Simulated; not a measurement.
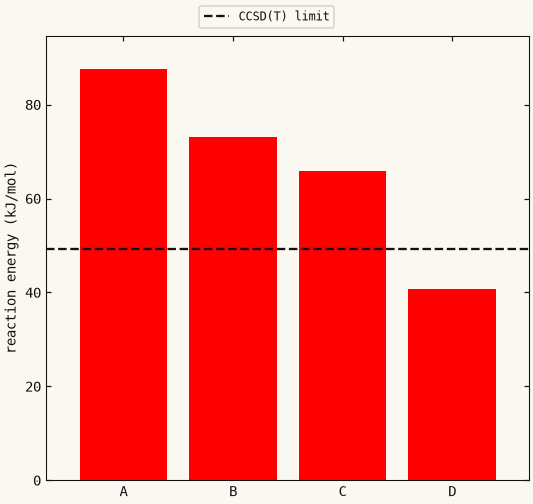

Electronic reaction energy of CH₆AlBOSi (C[Si]1(O)[BH][AlH]1) + SiH₄ ([SiH4]) → CH₈AlBSi₂ (C[Si]1([SiH3])[BH][AlH]1) + H₂O (O) (SMILES in brackets) at several levels (functionals in def2-TZVPP unless a basis is named), isolated molecules at PBE0-D4 triple-zeta geometries, minima by their frequencies, no zero-point or thermal terms. The line is frozen-core CCSD(T) at the basis limit (MP2 extrapolated from triple and quadruple zeta, plus CCSD(T) less MP2 in a smaller set). No dispersion term is added to revPBE. The limit lies 5.3 kJ/mol from CCSD(T)/def2-TZVPP, so the line itself is uncertain by a part of that.

> The letters stand for BLYP-D4, CAM-B3LYP-D4, HF/def2-QZVPP and revPBE. Which is which?

A: HF/def2-QZVPP (87.6 kJ/mol); B: CAM-B3LYP-D4 (73.1 kJ/mol); C: BLYP-D4 (65.9 kJ/mol); D: revPBE (40.8 kJ/mol).
